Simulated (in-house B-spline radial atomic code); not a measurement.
# Br²⁺: excited configurations, part 2 of 2

How much energy does it take to promote electrons of Br²⁺ to other shells? Each configuration is solved by itself and compared with the reference.

Calculated with an in-house B-spline radial atomic code; Dirac-Coulomb Hartree-Fock. How much energy does it take to promote electrons of Br²⁺ to other shells? Each configuration is solved by itself and compared with the reference. Earlier steps stand in the parts before.

**6. Run with [Ar] 3d10 4s2 4p2 8f1**

The run's settings:

```ini
Z = 35
electrons = 33.0
configuration = [Ar] 3d10 4s2 4p2 8f1
hamiltonian = dirac
method = hf
spin_polarised = False
nucleus = fermi
rms_radius = 4.1629
mass_number = 79
atomic_mass = 78.918337574
speed_of_light = 137.035999084
```

From the record:

```text
{
  "status": "converged",
  "scf [iteration, energy, orbital gradient]": [
    [1, -2601.40501146, 0.475],
    [2, -2602.42023107, 0.11],
    [3, -2602.64277151, 0.0198],
    [4, -2602.65227837, 0.00561],
    [5, -2602.65285808, 0.00302],
    [6, -2602.6529905, 0.00034],
    [7, -2602.65299426, 5.53e-05],
    [8, -2602.65299432, 2.64e-06],
    [9, -2602.65299433, 1.19e-07]
  ],
  "energy [hartree]": {"total": -2602.65299433, "kinetic": 2669.93456168, "nuclear": -6246.65075752, "coulomb": 1063.36702355, "exact_exchange": -89.3038220405},
  "breit [hartree]": {"gaunt": 1.4295, "retardation": -0.1360518, "frequency_dependence": -0.006241198},
  "qed [hartree]": {"self_energy": 0.9584465, "uehling": -0.09695539, "wichmann_kroll": 0.001041039},
  "recoil [hartree]": 0.01317308,
  "total_with_corrections [hartree]": -2600.49008232,
  "orbitals [hartree, bohr; first row names the columns]": [
    ["name", "occ", "eps", "<r>"],
    ["1s1/2", 2.0, -499.91755, 0.042729],
    ["2s1/2", 2.0, -68.50339, 0.18866],
    ["2p1/2", 2.0, -61.573602, 0.16277],
    ["2p3/2", 4.0, -59.811488, 0.1666],
    ["3s1/2", 2.0, -11.562689, 0.54781],
    ["3p1/2", 2.0, -9.0846561, 0.55522],
    ["3p3/2", 4.0, -8.8190174, 0.56495],
    ["3d3/2", 4.0, -4.5396369, 0.58092],
    ["3d5/2", 6.0, -4.4969045, 0.58482],
    ["4s1/2", 2.0, -2.1568401, 1.571],
    ["4p1/2", 0.66667, -1.6466943, 1.7662],
    ["4p3/2", 1.3333, -1.620805, 1.79],
    ["8f5/2", 0.42857, -0.071462177, 29.419],
    ["8f7/2", 0.57143, -0.071466246, 29.417]
  ],
  "sum_r [bohr^k]": {"-1": 178.4763, "1": 47.87713, "2": 996.7899},
  "energy_minus_base [hartree]": 1.14529635,
  "energy_minus_base_with_corrections [hartree]": 1.14491331
}
```

It took 3.7 s on 1 thread, shared host.

**7. [Ne] 3s2 3p5 3d10 4s2 4p3 8f1**

The settings differ from step 6 so:

```diff
@@ -2,3 +2,3 @@
 electrons = 33.0
-configuration = [Ar] 3d10 4s2 4p2 8f1
+configuration = [Ne] 3s2 3p5 3d10 4s2 4p3 8f1
 hamiltonian = dirac
```

From the record:

```text
{
  "status": "converged",
  "scf [iteration, energy, orbital gradient]": [
    [1, -2593.31352543, 0.482],
    [2, -2595.22284648, 0.162],
    [3, -2595.66162233, 0.0338],
    [4, -2595.68593202, 0.00677],
    [5, -2595.6872469, 0.00487],
    [6, -2595.68762193, 0.000348],
    [7, -2595.68762343, 4.18e-05],
    [8, -2595.68762346, 6.35e-06],
    [9, -2595.68762346, 4.67e-07],
    [10, -2595.68762346, 2.78e-08]
  ],
  "energy [hartree]": {"total": -2595.68762346, "kinetic": 2662.82505385, "nuclear": -6216.3100755, "coulomb": 1044.82501691, "exact_exchange": -87.0276187155},
  "breit [hartree]": {"gaunt": 1.421014, "retardation": -0.1347644, "frequency_dependence": -0.006154928},
  "qed [hartree]": {"self_energy": 0.9588515, "uehling": -0.09701142, "wichmann_kroll": 0.001041627},
  "recoil [hartree]": 0.01317024,
  "total_with_corrections [hartree]": -2593.53147701,
  "orbitals [hartree, bohr; first row names the columns]": [
    ["name", "occ", "eps", "<r>"],
    ["1s1/2", 2.0, -500.76398, 0.042725],
    ["2s1/2", 2.0, -69.21306, 0.18856],
    ["2p1/2", 2.0, -62.290795, 0.16288],
    ["2p3/2", 4.0, -60.526766, 0.16672],
    ["3s1/2", 2.0, -11.99077, 0.54363],
    ["3p1/2", 1.6667, -9.6246115, 0.54731],
    ["3p3/2", 3.3333, -9.355242, 0.55657],
    ["3d3/2", 4.0, -5.0358406, 0.56553],
    ["3d5/2", 6.0, -4.9920581, 0.56901],
    ["4s1/2", 2.0, -2.3342575, 1.5155],
    ["4p1/2", 1.0, -1.7549659, 1.693],
    ["4p3/2", 2.0, -1.7249551, 1.7164],
    ["8f5/2", 0.42857, -0.071685882, 29.305],
    ["8f7/2", 0.57143, -0.071691426, 29.302]
  ],
  "sum_r [bohr^k]": {"-1": 177.6094, "1": 48.4463, "2": 991.3952},
  "energy_minus_base [hartree]": 8.11066721,
  "energy_minus_base_with_corrections [hartree]": 8.10351862
}
```

It took 4.1 s on 1 thread, shared host.

**8. [Ar] 3d10 4s2 4p2 5p1**

The settings differ from step 7 so:

```diff
@@ -2,3 +2,3 @@
 electrons = 33.0
-configuration = [Ne] 3s2 3p5 3d10 4s2 4p3 8f1
+configuration = [Ar] 3d10 4s2 4p2 5p1
 hamiltonian = dirac
```

From the record:

```text
{
  "status": "converged",
  "scf [iteration, energy, orbital gradient]": [
    [1, -2601.84543134, 0.475],
    [2, -2602.82537893, 0.108],
    [3, -2603.04259543, 0.0199],
    [4, -2603.05242274, 0.00563],
    [5, -2603.05318435, 0.00307],
    [6, -2603.05331474, 0.000381],
    [7, -2603.05331889, 6.18e-05],
    [8, -2603.05331896, 3.11e-06],
    [9, -2603.05331896, 2.01e-07]
  ],
  "energy [hartree]": {"total": -2603.05331896, "kinetic": 2670.33718703, "nuclear": -6253.93864768, "coulomb": 1069.87009855, "exact_exchange": -89.3219568657},
  "breit [hartree]": {"gaunt": 1.429639, "retardation": -0.1360767, "frequency_dependence": -0.006242688},
  "qed [hartree]": {"self_energy": 0.958435, "uehling": -0.096954, "wichmann_kroll": 0.001041024},
  "recoil [hartree]": 0.01317501,
  "total_with_corrections [hartree]": -2600.89030193,
  "orbitals [hartree, bohr; first row names the columns]": [
    ["name", "occ", "eps", "<r>"],
    ["1s1/2", 2.0, -499.70953, 0.042729],
    ["2s1/2", 2.0, -68.297573, 0.18866],
    ["2p1/2", 2.0, -61.367648, 0.16277],
    ["2p3/2", 4.0, -59.605572, 0.1666],
    ["3s1/2", 2.0, -11.359018, 0.54785],
    ["3p1/2", 2.0, -8.8813343, 0.55526],
    ["3p3/2", 4.0, -8.6157435, 0.56501],
    ["3d3/2", 4.0, -4.3360519, 0.58118],
    ["3d5/2", 6.0, -4.2933344, 0.58509],
    ["4s1/2", 2.0, -1.9650786, 1.5745],
    ["4p1/2", 0.66667, -1.4584182, 1.7529],
    ["4p3/2", 1.3333, -1.4327851, 1.7765],
    ["5p1/2", 0.33333, -0.47536549, 4.6413],
    ["5p3/2", 0.66667, -0.47133976, 4.6855]
  ],
  "sum_r [bohr^k]": {"-1": 178.6845, "1": 23.11335, "2": 44.10005},
  "energy_minus_base [hartree]": 0.744971709,
  "energy_minus_base_with_corrections [hartree]": 0.744693701
}
```

Run time: 1.3 s. Hardware: 1 thread, shared host.

**9. [Ar] 3d10 4s1 4p3 5s1**

The settings differ from step 8 so:

```diff
@@ -2,3 +2,3 @@
 electrons = 33.0
-configuration = [Ar] 3d10 4s2 4p2 5p1
+configuration = [Ar] 3d10 4s1 4p3 5s1
 hamiltonian = dirac
```

From the record:

```text
{
  "status": "converged",
  "scf [iteration, energy, orbital gradient]": [
    [1, -2601.36627947, 0.476],
    [2, -2602.01793469, 0.191],
    [3, -2602.61785521, 0.0257],
    [4, -2602.63739706, 0.0148],
    [5, -2602.6446936, 0.0054],
    [6, -2602.64589527, 0.00385],
    [7, -2602.64631311, 0.00192],
    [8, -2602.6464198, 0.000275],
    [9, -2602.64642177, 2.35e-05],
    [10, -2602.64642179, 5.44e-06],
    [11, -2602.64642179, 3.67e-06],
    [12, -2602.64642179, 2.46e-07]
  ],
  "energy [hartree]": {"total": -2602.64642179, "kinetic": 2669.87650575, "nuclear": -6252.5571926, "coulomb": 1068.94277221, "exact_exchange": -88.9085071518},
  "breit [hartree]": {"gaunt": 1.429739, "retardation": -0.1361676, "frequency_dependence": -0.006256354},
  "qed [hartree]": {"self_energy": 0.957716, "uehling": -0.09688503, "wichmann_kroll": 0.001040289},
  "recoil [hartree]": 0.01316768,
  "total_with_corrections [hartree]": -2600.48406771,
  "orbitals [hartree, bohr; first row names the columns]": [
    ["name", "occ", "eps", "<r>"],
    ["1s1/2", 2.0, -499.73068, 0.04273],
    ["2s1/2", 2.0, -68.314871, 0.18868],
    ["2p1/2", 2.0, -61.38958, 0.16277],
    ["2p3/2", 4.0, -59.627504, 0.1666],
    ["3s1/2", 2.0, -11.371772, 0.54853],
    ["3p1/2", 2.0, -8.9042056, 0.55491],
    ["3p3/2", 4.0, -8.6384734, 0.5646],
    ["3d3/2", 4.0, -4.3574911, 0.58057],
    ["3d5/2", 6.0, -4.3147116, 0.58443],
    ["4s1/2", 1.0, -1.9659657, 1.5131],
    ["4p1/2", 1.0, -1.4077933, 1.7835],
    ["4p3/2", 2.0, -1.3817411, 1.8097],
    ["5s1/2", 1.0, -0.67055492, 3.9092]
  ],
  "sum_r [bohr^k]": {"-1": 178.6451, "1": 22.57414, "2": 37.80329},
  "energy_minus_base [hartree]": 1.15186888,
  "energy_minus_base_with_corrections [hartree]": 1.15092792
}
```

Wall time 1.6 s (1 thread, shared host).

**10. Energies above the reference**

This closing draws on all 2 parts.

| net move | configuration | energy above the reference (eV) | with Breit, QED, recoil (eV) | largest <r> (bohr) |
| --- | --- | --- | --- | --- |
| 4p → 5p | [Ar] 3d10 4s2 4p2 5p1 | 20.272 | 20.264 | 4.69 |
| 4p → 8f | [Ar] 3d10 4s2 4p2 8f1 | 31.165 | 31.155 | 29.4 |
| 4s → 5s | [Ar] 3d10 4s1 4p3 5s1 | 31.344 | 31.318 | 3.91 |
| 4s → 8p | [Ar] 3d10 4s1 4p3 8p1 | 44.441 | 44.409 | 18.6 |
| 4s → 8d | [Ar] 3d10 4s1 4p3 8d1 | 45.094 | 45.061 | 22.6 |
| 3p → 8s | [Ne] 3s2 3p5 3d10 4s2 4p3 8s1 | 218.96 | 218.77 | 16.7 |
| 3p → 7g | [Ne] 3s2 3p5 3d10 4s2 4p3 7g1 | 220.15 | 219.96 | 21.1 |
| 3p → 8f | [Ne] 3s2 3p5 3d10 4s2 4p3 8f1 | 220.70 | 220.51 | 29.3 |

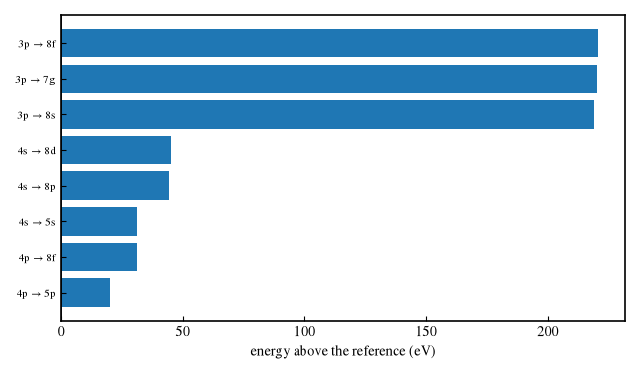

Energy of each configuration above the reference.

Quantum defects of the promoted electron, δ = n − ζ/√(−2ε) with ζ = 3 and ε its orbital energy in hartree:

| promotion | δ |
| --- | --- |
| 4p → 5p | 1.915 |
| 4p → 8f | 0.065 |
| 4s → 5s | 2.409 |
| 4s → 8p | 1.867 |
| 4s → 8d | 1.139 |
| 3p → 8s | 2.238 |
| 3p → 7g | 0.003 |
| 3p → 8f | 0.077 |

At the bottom stands 4p → 5p (20.272 eV), at the top 3p → 8f (220.70 eV). 5 of them lie more than 2 % above the ionisation threshold that Koopmans' theorem gives (33.374 eV), where such states can decay by emitting an electron. Of those tabulated, the defect is largest for 5s (2.41) and least for 7g (0.00): low angular momentum penetrates the core, high angular momentum stays outside it. Two partly filled shells share a symmetry and can mix in the average, which may lower the energy, for: 4p → 5p; 4s → 5s; 4s → 8p; 3p → 8s; 3p → 7g; 3p → 8f. These are averages over configurations, without correlation, not spectroscopic levels.
